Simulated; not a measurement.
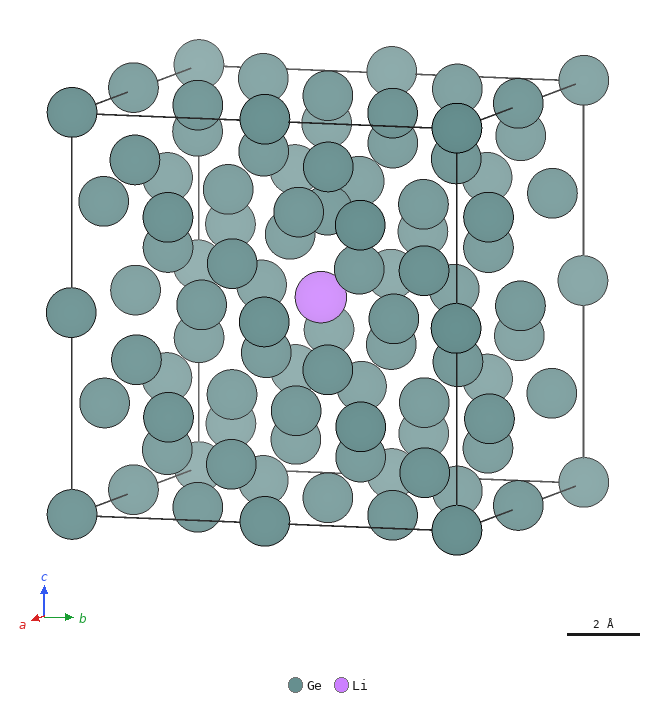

*The structure as given in the input (spheres-only view of the cell of the calculation, seen slightly off an axis).*

Single-point calculation of Ge$_{64}$Li (charge +1) (part 1 of 2)

The run: single-point calculation of Ge$_{64}$Li (defect cell, 65 atoms in the cell, total charge +1). Method and program: DFT, r2SCAN, PAW, plane waves.

## What the program printed
```
Pseudopotentials: kind: paw
Functional definition: r2SCAN
  parameter k0 = 0.174
  parameter k1 = 0.065
  parameter a1 = 4.9479
  exchange = r2scan_x(k0 = k0, k1 = k1, a1 = a1)
  correlation = r2scan_c
Crystal: 65 atoms, lattice volume = 1462.593 Å³
Basis set: ecut = 500 eV, 37193 PW (Γ), exchange–correlation on 360×360×360 points (64 copies of the dense FFT grid, shifted against one another)
Bands: 541, of which v1, the nominal top of the filled ones, is band 449 counted from 1 (448 counted from 0)
Symmetry: 1 space group operations
k-points: 1
Non-local potential: Ge, projectors of the file, l = 0: 2, l = 1: 2, l = 2: 3, l = 3: 1
Non-local potential: Li, projectors of the file, l = 0: 3, l = 1: 2, l = 2: 1
PAW form: soft (Blöchl's): semilocal exchange-correlation on the pseudo side does not see the compensation charge
PAW frozen core: Ge, regenerated for the run's functional (the file was generated under x = pbe(κ = 0.804, μ = 0.2195149727645171), c = pbe(β = 0.06672455060314922))
PAW one-centre angular grid: Ge, 590 points (default); XC on 160 Gauss nodes
PAW one-centre angular grid: Li, 302 points (default); XC on 327 of its mesh's 2665 points in the sphere
Initial density: superposition of atomic densities (chi_scale 0.1, normalization cell, long waves kept (reshape's long-wave potential 0.10 eV rms))
Starting moments: Σ|m| = 2.002 μB on 13 of 65 sites
Initial wavefunctions: pseudopotential atomic-orbital guess
Functional: x = r2scan, c = r2scan; τ floored in thin density (d = 2e-4 eV/Å³)
iter 1 solved again at ethr=2.37e-3 eV; its pass at ethr=3.10e-3 eV (dr2=2.13e1 eV) is discarded
SCF iter   1: F=—  HF=-275595.108016 eV  |F-HF|=—  |Δ(HF+E_count)|=         —  Δρ=2.05e-2 (↑1.84e-2 ↓2.05e-2)  dr2=2.14e1  dr2_τ=4.11e-2  dr2_m=5.95e-1  M=0.002 μB ∫|m|=0.215 μB  β_m=0.30  ethr=2.37e-3  ⟨swp⟩=2.0  Hψ=4979  notcnv=0
preconditioner: auto → Resta (q_TF=auto, 2.515 Å⁻¹)  ε∞=2.6  [insulator: Δε(μ)=0.136 eV  Ē_g=23.332 eV  σ=0.010 eV  W_gap=1.00  n_scr=388 (ndim 8)  ℏωp=29.1 eV  f_vac=0.000  D(μ)=0.25/eV (n_scr^D=0)  ε∞_Penn≈2.6]
spin=Collinear: Resta preconditioning applied to the charge; magnetization (m = ρ↑ − ρ↓) channel mixes plain (no charge-response kernel on spin).
SCF iter   2: F=—  HF=-275594.509860 eV  |F-HF|=—  |Δ(HF+E_count)|=   5.98e-1  Δρ=1.51e-2 (↑1.39e-2 ↓1.51e-2)  dr2=9.10e0  dr2_τ=1.27e-2  dr2_m=2.97e-1  M=0.000 μB ∫|m|=0.186 μB  β_m=0.30  ethr=2.37e-3  ⟨swp⟩=3.0  Hψ=1308  notcnv=0  κ⁻¹=1.0e0(r=1)
SCF iter   3: F=—  HF=-275595.171835 eV  |F-HF|=—  |Δ(HF+E_count)|=   6.62e-1  Δρ=9.58e-3 (↑8.79e-3 ↓9.58e-3)  dr2=3.79e0  dr2_τ=4.91e-3  dr2_m=1.47e-1  M=0.000 μB ∫|m|=0.149 μB  β_m=0.30  ethr=1.01e-3  ⟨swp⟩=2.0  Hψ=1266  notcnv=0  κ⁻¹=1.5e-1(r=2)
SCF iter   4: F=—  HF=-275595.526725 eV  |F-HF|=—  |Δ(HF+E_count)|=   3.55e-1  Δρ=2.67e-3 (↑2.67e-3 ↓2.55e-3)  dr2=1.50e-1  dr2_τ=4.83e-4  dr2_m=7.35e-2  M=0.000 μB ∫|m|=0.119 μB  β_m=0.30  ethr=4.22e-4  ⟨swp⟩=2.5  Hψ=1415  notcnv=0  defer=84  κ⁻¹=6.0e-3(r=3)
SCF iter   5: F=—  HF=-275595.551073 eV  |F-HF|=—  |Δ(HF+E_count)|=   2.43e-2  Δρ=1.83e-3 (↑1.83e-3 ↓1.74e-3)  dr2=2.64e-2  dr2_τ=1.51e-4  dr2_m=3.66e-2  M=0.000 μB ∫|m|=0.097 μB  β_m=0.30  ethr=1.67e-5  ⟨swp⟩=3.0  Hψ=1654  notcnv=0  defer=168  κ⁻¹=1.1e-3(r=4)
SCF iter   6: F=—  HF=-275595.568679 eV  |F-HF|=—  |Δ(HF+E_count)|=   1.76e-2  Δρ=1.29e-3 (↑1.29e-3 ↓1.20e-3)  dr2=7.34e-3  dr2_τ=5.50e-5  dr2_m=1.83e-2  M=0.000 μB ∫|m|=0.074 μB  β_m=0.30  ethr=2.94e-6  ⟨swp⟩=2.0  Hψ=1828  notcnv=0  defer=168  κ⁻¹=2.4e-4(r=5)
SCF iter   7: F=—  HF=-275595.576312 eV  |F-HF|=—  |Δ(HF+E_count)|=   7.63e-3  Δρ=8.39e-4 (↑8.39e-4 ↓8.30e-4)  dr2=9.43e-4  dr2_τ=1.90e-5  dr2_m=9.14e-3  M=0.000 μB ∫|m|=0.060 μB  β_m=0.30  ethr=8.17e-7  ⟨swp⟩=2.0  Hψ=1828  notcnv=0  defer=168  κ⁻¹=1.6e-5(r=6)
SCF iter   8: F=—  HF=-275595.575867 eV  |F-HF|=—  |Δ(HF+E_count)|=   4.46e-4  Δρ=5.88e-4 (↑5.88e-4 ↓5.82e-4)  dr2=1.42e-4  dr2_τ=8.52e-6  dr2_m=4.56e-3  M=0.000 μB ∫|m|=0.049 μB  β_m=0.30  ethr=1.05e-7  ⟨swp⟩=2.0  Hψ=1812  notcnv=0  defer=168
Mixer restart at iter 8: flushing history
spin-set hold released at iteration 8 (site moments contracting): the magnetisation degrees of freedom join the quasi-Newton model from the next iteration; the mixer history was flushed
SCF iter   9: F=—  HF=-275595.578595 eV  |F-HF|=—  |Δ(HF+E_count)|=   2.73e-3  Δρ=4.14e-4 (↑4.14e-4 ↓4.13e-4)  dr2=4.17e-5  dr2_τ=4.26e-6  dr2_m=2.28e-3  M=0.000 μB ∫|m|=0.040 μB  β_m=0.30  ethr=1.58e-8  ⟨swp⟩=2.0  Hψ=1896  notcnv=0  defer=168  κ⁻¹=1.0e0(r=1)
SCF iter  10: F=—  HF=-275595.579171 eV  |F-HF|=—  |Δ(HF+E_count)|=   5.75e-4  Δρ=3.51e-5 (↑3.33e-5 ↓3.51e-5)  dr2=6.52e-6  dr2_τ=7.71e-8  dr2_m=1.46e-5  M=0.000 μB ∫|m|=0.018 μB  β_m=0.30  ethr=4.65e-9  ⟨swp⟩=3.0  Hψ=2000  notcnv=0  defer=168  κ⁻¹=1.3e-2(r=2)
SCF iter  11: F=—  HF=-275595.579186 eV  |F-HF|=—  |Δ(HF+E_count)|=   1.53e-5  Δρ=1.40e-5 (↑1.30e-5 ↓1.40e-5)  dr2=1.80e-6  dr2_τ=1.06e-8  dr2_m=2.08e-6  M=0.000 μB ∫|m|=0.014 μB  β_m=0.30  ethr=7.26e-10  ⟨swp⟩=2.0  Hψ=1812  notcnv=0  defer=168  κ⁻¹=1.0e-3(r=3)
SCF iter  12: F=—  HF=-275595.579194 eV  |F-HF|=—  |Δ(HF+E_count)|=   7.78e-6  Δρ=8.99e-6 (↑8.99e-6 ↓8.93e-6)  dr2=3.55e-7  dr2_τ=3.77e-9  dr2_m=9.80e-7  M=0.000 μB ∫|m|=0.010 μB  β_m=0.30  ethr=2.01e-10  ⟨swp⟩=2.0  Hψ=1812  notcnv=0  defer=168  κ⁻¹=5.8e-5(r=4)
SCF iter  13: F=—  HF=-275595.579200 eV  |F-HF|=—  |Δ(HF+E_count)|=   5.88e-6  Δρ=3.78e-6 (↑3.78e-6 ↓3.66e-6)  dr2=3.85e-8  dr2_τ=4.43e-10  dr2_m=1.80e-7  M=0.000 μB ∫|m|=0.005 μB  β_m=0.30  ethr=1.11e-11  ⟨swp⟩=14.0  Hψ=8883  notcnv=0  κ⁻¹=1.5e-5(r=5)
SCF iter  14: F=—  HF=-275595.579201 eV  |F-HF|=—  |Δ(HF+E_count)|=   1.14e-6  Δρ=1.57e-6 (↑1.57e-6 ↓1.57e-6)  dr2=1.15e-8  dr2_τ=1.07e-10  dr2_m=3.07e-8  M=0.000 μB ∫|m|=0.002 μB  β_m=0.30  ethr=4.29e-12  ⟨swp⟩=9.0  Hψ=6722  notcnv=0  κ⁻¹=1.8e-6(r=6)
SCF iter  15: F=—  HF=-275595.579201 eV  |F-HF|=—  |Δ(HF+E_count)|=   2.16e-7  Δρ=7.59e-7 (↑7.59e-7 ↓7.55e-7)  dr2=2.71e-9  dr2_τ=2.89e-11  dr2_m=6.89e-9  M=0.000 μB ∫|m|=0.001 μB  β_m=0.30  ethr=1.28e-12  ⟨swp⟩=11.0  Hψ=7748  notcnv=0  κ⁻¹=2.4e-7(r=7)
SCF iter  16: F=—  HF=-275595.579201 eV  |F-HF|=—  |Δ(HF+E_count)|=   5.10e-8  Δρ=3.70e-7 (↑3.70e-7 ↓3.70e-7)  dr2=1.01e-9  dr2_τ=6.48e-12  dr2_m=1.63e-9  M=0.000 μB ∫|m|=0.001 μB  β_m=0.30  ethr=1.00e-12  ⟨swp⟩=10.0  Hψ=6254  notcnv=0  κ⁻¹=1.0e-7(r=8)
SCF iter  17: F=-275595.579201 eV  HF=-275595.579201 eV  |F-HF|=1.40e-9  |Δ(HF+E_count)|=   1.28e-8  Δρ=1.65e-7 (↑1.64e-7 ↓1.65e-7)  dr2=1.11e-10  dr2_τ=1.33e-12  dr2_m=3.43e-10  M=0.000 μB ∫|m|=0.000 μB  ethr=1.00e-12  ⟨swp⟩=7.0  Hψ=4953  notcnv=0
SCF 1 converged in 17 iterations: F = -275595.579201 eV  dr2 = 1.11e-10
  greatest PAW one-centre occupation: 0.999 electrons in one spin orbital (limit 2), on the Li atom at site 64 (counted from 0), in its partial waves of l = 0
```

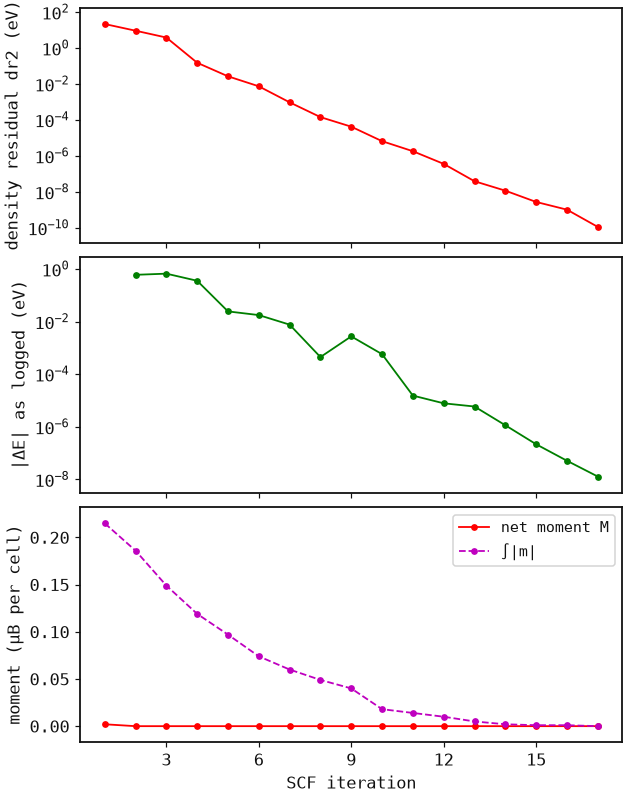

*Convergence of the self-consistent field: density residual dr2, size of the energy change and magnetic moment against the SCF iteration.*

The residual falls at every step. The net moment stays at 0.0 μB per cell, and ∫|m| falls to zero.

```
WARN: the starting moments were not kept: the SCF closed with an absolute magnetisation of 3.9e-4 μB, where they sum to 2.002 μB in size (13 sites). That is at most 0.1 of that sum. Measured as dr2_m measures the in/out step, that magnetisation stands 2.0e-9 eV from none, at or under the dr2_threshold of 1.0e-7 eV: it is no larger than a step whose dr2_m would equal this threshold. The system may
this state was not tested for a lower state beside it, because the mixer in use, unlike msr1, does not test its closes by its own steps (another_mixer; see scf.mixing.algorithm and scf.lower_state_search)
NSCF: frozen V_eff on 1 k-points
SCF converged after 17 iterations
Magnetization: 0.0000 μB (449.0000 up, 449.0000 down)
Absolute magnetization: 0.0004 μB (∫|ρ↑−ρ↓|, with the PAW one-centre terms)
Spin contamination: 0.0000 ħ² per cell (⟨S²⟩ above its minimum at these occupations)
Per-site moments (μB) at R_I (Å): [(-5.476082373272067e-7, 1.008225234377333), (4.4526023997480763e-7, 1.0054915104503694), (2.458156258940292e-6, 1.0019014377339874), (-6.364189393734089e-7, 1.0093033461629208), (-1.4111748119372658e-6, 1.001608821385038), (3.8623916755950364e-7, 1.0092644876377028), (-1.6313128535191671e-6, 1.0112922216670133), (-1.3644303162420527e-7, 1.00648863993031), (-5.532
Free energy (F): -275595.579201 eV
Harris-Foulkes:  -275595.579201 eV  (|F-HF|=1.40e-9)
Internal energy: -275595.579191 eV  (E = F + TS)
E sigma→0 (E₀):  -275595.579196 eV
Entropy (-TS):   -0.000010 eV (-0.000 meV/atom)
Fermi energy:    8.168541 eV
--- Per-component energies (eV) ---
  E_band       = -10310.866995
  E_kinetic    = 7116.802693
  E_local      = -158938.353223  (includes V_loc(G=0)·N_el)
  E_nonlocal   = 26831.327056
  E_hartree    = 69806.572167
  E_xc         = -4425.353663
  E_vxc        = -4350.952942  (∫ρ·V_xc dr)
  E_paw        = -130190.140197  (= ΣΔE_a)
  E_vpaw       = -20827.944230  (= ΣTr[D̂ρ^β])
  E_aug_tail   = 0.000991  (compensation charges beyond the density's cutoff)
  E_vtau       = 245.108836  (kinetic-family band-sum trace: ∫τ·v_τ [+ j·A + Jᵃ·Aᵃ] dr)
  E_ewald      = -85726.946005
  E_core_change = -69.489008  (= ΣΔE_core)
  E_smearing   = -0.000010  (= −TS)
  E_closure    = -0.000000  (closes the sum)
  E_deformation_potential = 14.133361  (in the stress; not in F)
  Σ components = -275595.579201   (vs F -275595.579201, Δ=0.00e0)
--- Forces (eV/Å), atoms counted from 1 ---
  atom   1  Ge     0.00438628     0.00500583    -0.00749989
  atom   2  Ge     0.01325586     0.01339035     0.02432597
  atom   3  Ge     0.02603866    -0.01306790     0.00308022
  atom   4  Ge     0.01567821     0.01682203    -0.00456640
  atom   5  Ge    -0.01138388     0.02356412     0.00536620
  atom   6  Ge     0.01357415     0.01562885    -0.00584291
  atom   7  Ge     0.01504775     0.01770270     0.07066683
  atom   8  Ge    -0.00576709    -0.00345884    -0.00069771
  atom   9  Ge    -0.00820996    -0.00637925    -0.00956798
  atom  10  Ge    -0.00818406     0.01730665     0.00140981
  atom  11  Ge    -0.01222723    -0.01075711     0.00374445
  atom  12  Ge     0.01785161    -0.00484955     0.00079785
  atom  13  Ge    -0.01030587    -0.01383662     0.00478162
  atom  14  Ge    -0.01389782    -0.01483861     0.00001319
  atom  15  Ge     0.03255474     0.03377335     0.20117889
  atom  16  Ge    -0.00148606    -0.00348571     0.00078594
  atom  17  Ge     0.03401717     0.03164602     0.04724139
  atom  18  Ge     0.02282426     0.00876049     0.01232246
  atom  19  Ge     0.01756134     0.00905804     0.03637371
  atom  20  Ge     0.01017956     0.01631985     0.01242820
  atom  21  Ge     0.01421129     0.01143930     0.03295574
  atom  22  Ge    -0.00455754    -0.00524392     0.00692257
  atom  23  Ge    -0.01631929    -0.01879500     0.01292681
  atom  24  Ge    -0.00327040    -0.00156505    -0.01452572
  atom  25  Ge     0.05762814     0.05965358     0.03094177
  atom  26  Ge    -0.01465288    -0.01255040    -0.01014906
  atom  27  Ge     0.00216138    -0.01663095    -0.00821639
  atom  28  Ge    -0.01406024    -0.00993261    -0.01131770
  atom  29  Ge    -0.01721663    -0.00118458    -0.00940059
  atom  30  Ge     0.00269058     0.00020548    -0.00025810
  atom  31  Ge    -0.00657590    -0.00494544    -0.01331998
  atom  32  Ge     0.02050574     0.00167338    -0.00877258
  atom  33  Ge    -0.00303871    -0.01625408     0.01488381
  atom  34  Ge     0.01412949    -0.01942340     0.00398961
  atom  35  Ge    -0.03436467    -0.02045523    -0.01306433
  atom  36  Ge    -0.01333837     0.00530320     0.00236694
  atom  37  Ge     0.01256796     0.00809361     0.00980567
  atom  38  Ge     0.00655582     0.01548073     0.01809444
  atom  39  Ge     0.08786572    -0.03406732     0.01766248
  atom  40  Ge    -0.03381105    -0.01626970     0.01302442
  atom  41  Ge     0.01345833     0.01414012    -0.02458611
  atom  42  Ge    -0.08866435     0.02975472    -0.11389447
  atom  43  Ge    -0.00592470    -0.03345985     0.00752595
  atom  44  Ge    -0.00705419    -0.00729160    -0.02942066
  atom  45  Ge    -0.02197076     0.00038363    -0.00119542
  atom  46  Ge    -0.01641624     0.00085771    -0.00742702
  atom  47  Ge    -0.01343214     0.01984068    -0.00944907
  atom  48  Ge     0.00551913     0.01665842    -0.01014596
  atom  49  Ge    -0.01359012    -0.00334653     0.01520124
  atom  50  Ge     0.00599492    -0.01387802     0.00266261
  atom  51  Ge     0.00822282     0.00934050     0.00774603
  atom  52  Ge    -0.01985177     0.00821697     0.00199649
  atom  53  Ge    -0.02173600    -0.04091731    -0.01586646
  atom  54  Ge     0.01533275     0.00302806     0.01935460
  atom  55  Ge    -0.03532803     0.08616758     0.01838008
  atom  56  Ge    -0.01586095    -0.03216418     0.01406058
  atom  57  Ge     0.01159468     0.01756540    -0.02413664
  atom  58  Ge    -0.00930288    -0.00603554    -0.03213931
  atom  59  Ge     0.00116220    -0.01938214    -0.00173156
  atom  60  Ge     0.02624609    -0.08151729    -0.10838627
  atom  61  Ge    -0.03512242    -0.00268958     0.01108465
  atom  62  Ge    -0.00114515    -0.01624728    -0.00462425
  atom  63  Ge     0.01871629    -0.01237964    -0.01230304
  atom  64  Ge    -0.03003360    -0.02479648    -0.19229382
  atom  65  Li     0.02056170     0.02530244     0.01868495
  max |Σ_I F_I| component: 1.29e-5 eV/Å
--- Charged-cell corrections in eV (Makov–Payne, q = +1.000 e, ε = 16.000) ---
  F (periodic)     = -275595.579201  (uncorrected; the corrections below are reported, never added to it)
  E_corr1          = +0.112477  (monopole, q²α_M/2εL)
  F Makov-Payne    = -275595.466724  (F + E_corr1; no measured alignment; for a localised charge, not one spread in a band: unchecked)
--- Band table (eV) ---
```

A run of the r2SCAN single point behind this (65 atoms in its input) needed 20 s of wall time on one NVIDIA H100 GPU, with 11 threads of AMD EPYC 7R13. Command: `dft run in.yaml --threads 11 --pin off --max-ram 161500MiB --runs-dir r --events-out ev --progress --plain --backend cuda --devices 0, --max-vram 75GiB`. The host was shared, and the program was a development build.
